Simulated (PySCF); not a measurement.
## C3H6S: frequency calculation

- system: C3H6S
- method: PBE0/pcSseg-1 displacements along normal modes, gas phase (PySCF 2.14.0)

The input sets isotopic masses.

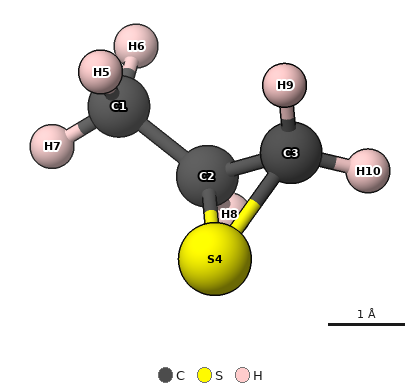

**Figure 1.** The input geometry (ball-and-stick view, seen at a tilt; atoms are numbered from 1 in the order of the input). Bond lengths as drawn: C–C 1.48 to 1.50 Å, C–H 1.09 to 1.10 Å and C–S 1.82 Å.

**The input**
```
{"job": {"xc": "PBE0", "basis": "pcSseg-1", "grid": 2, "temperatures": [300, 500], "kind": "vib", "mass_numbers": [12, 12, 12, 32, 1, 1, 1, 2, 1, 1]}, "charge": 0, "multiplicity": 1}
C     -1.232127     0.158195    -0.183870
C      0.057279    -0.436915     0.304631
C      1.356233     0.088786    -0.164433
S      1.009485     0.454863     1.579477
H     -1.134702     1.239649    -0.325018
H     -1.517831    -0.296217    -1.142052
H     -2.043471    -0.019251     0.529497
H      0.023953    -1.511947     0.487955
H      1.343885     0.950692    -0.831840
H      2.172826    -0.609238    -0.344456
```

The first line tells a small driver script what to run in PySCF; the rest is the geometry in Å.

Launched with:
```bash
OMP_NUM_THREADS=1 python <driver script> task.json out
```

**Output**
```
mode    cm-1    km/mol   phi_rrr   E(+)/cm-1  E(-)/cm-1
  1    238.69     0.07      -3.8      63.49      63.56
  2    307.83     1.84     -22.7      54.71      56.75
  3    388.72     0.23     -42.1      68.87      71.95
  4    633.47    13.80    -169.0     108.32     120.22
  5    676.49    12.44    -178.0     115.55     128.45
  6    756.52     2.47      35.9     138.65     135.82
  7    844.95     0.55       7.7     152.79     152.44
  8    920.78     3.11     -97.2     162.61     169.75
  9    940.23     3.77     -27.9     169.34     171.31
 10   1017.50     2.31      27.3     184.31     182.71
 11   1074.98    10.62      20.8     195.66     193.88
 12   1079.37    21.45      -9.5     194.18     195.12
 13   1161.72     0.64      52.7     211.15     207.32
 14   1315.52     3.84     -67.1     234.39     239.45
 15   1405.70     6.69     130.2     258.11     248.60
 16   1467.10     9.93      62.5     266.40     261.86
 17   1480.25     2.68      66.4     268.99     264.26
 18   1484.67    12.14      13.8     267.85     266.74
 19   2322.50     3.08   -1238.3     376.60     465.54
 20   3043.24    22.51    1140.6     590.83     508.84
 21   3122.87     6.17    1321.0     612.22     517.24
 22   3124.80    10.70      31.2     565.66     563.37
 23   3147.46     9.28     191.1     576.26     562.68
 24   3213.06     1.76    -224.7     573.38     589.35
```

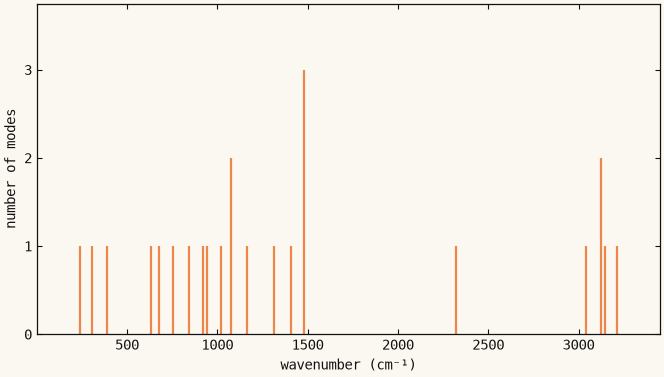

**Figure 2.** Harmonic vibrational wavenumbers from the force constants; neighbouring modes closer than 14 cm⁻¹ are counted in one stick. 24 modes from 239 to 3213 cm⁻¹, none imaginary.

**Summary**

- outcome: converged
- wavenumbers, lowest and highest: 239 and 3213 cm⁻¹
- hardware: 1 CPU thread, shared host
- wall time: 5.8 min
- peak memory: 0.57 GiB

Hardware used: one thread of Intel Xeon Platinum 8488C. The machine was shared with other jobs.
